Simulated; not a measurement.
# Short-range order in B₂O₃ glass

A B₂O₃ glass at 1.96 g/cm³. 65 atoms were melted at 3000 K with Guillot and Sator's pair potential (2007) with the boron terms of Wang and co-workers (2018) and cooled to 300 K at 100 K/ps; the structure is a snapshot at 300 K. g(r) compares the number of pairs at each distance with that of a uniform spread of atoms; distances are smeared by 0.07 Å.

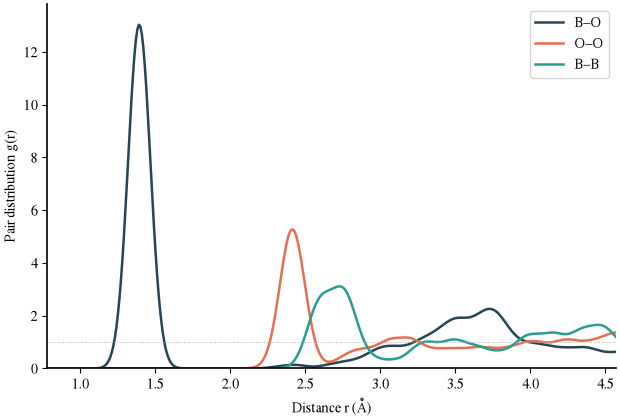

The B–O bonds average 1.40 Å, with a spread of 0.02 Å, and no B–O pair lies between 1.46 and 2.34 Å, so neighbours can be counted without a choice of cutoff: every B atom has three. Real B₂O₃ glass holds many flat rings of three boron atoms (boroxol rings); in this cell there are none. The curves end at 4.6 Å, half the width of the periodic box.

Unless a measurement is named, the values are calculated.

The run (SCF, PBE, B2O3, 65 atoms, k-mesh 1×1×1, cutoff 420 eV) took 1.6 s on 16 threads of Arm Neoverse V2, shared host.
